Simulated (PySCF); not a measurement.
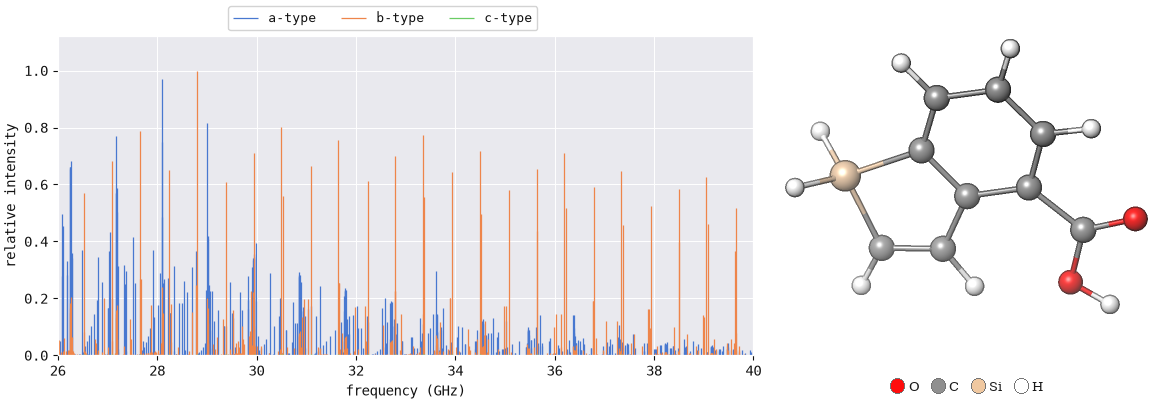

C₉H₈O₂Si, SMILES O=C(O)c1cccc2c1C=C[SiH2]2. Simulated rotational absorption lines between 26 and 40 GHz at 5 K: rigid rotor with the equilibrium constants and dipole of one optimised conformer (PBE0-D3(BJ)/def2-SVP, PySCF 2.14.0), commonest isotopes; no centrifugal distortion, hyperfine structure, internal rotation or nuclear-spin weights; lines within 1 MHz of each other are summed. Lines of different type are drawn apart.

What are the rotational constants, and what kind of rotor is it?

Answer. Rotational constants A, B, C = 1.425, 0.6758, 0.4609 GHz; Ray's κ = −0.55, an asymmetric top on the prolate side.

Which dipole components drive the lines?

Answer.
|μa|, |μb|, |μc| = 1.14, 0.64, 0.04 D; a-type lines carry 57 % of the intensity in this range.

Caveats: coarse grid, loose stop and no frequency check, small forces are noise and the end may be a saddle.

The PBE0-D3(BJ)/def2-SVP geometry optimisation behind this (20 atoms in its input) needed 9.6 min (wall time) on one thread of Arm Neoverse N1, with a peak memory of 1.1 GiB. The host was shared, so the time is rough.
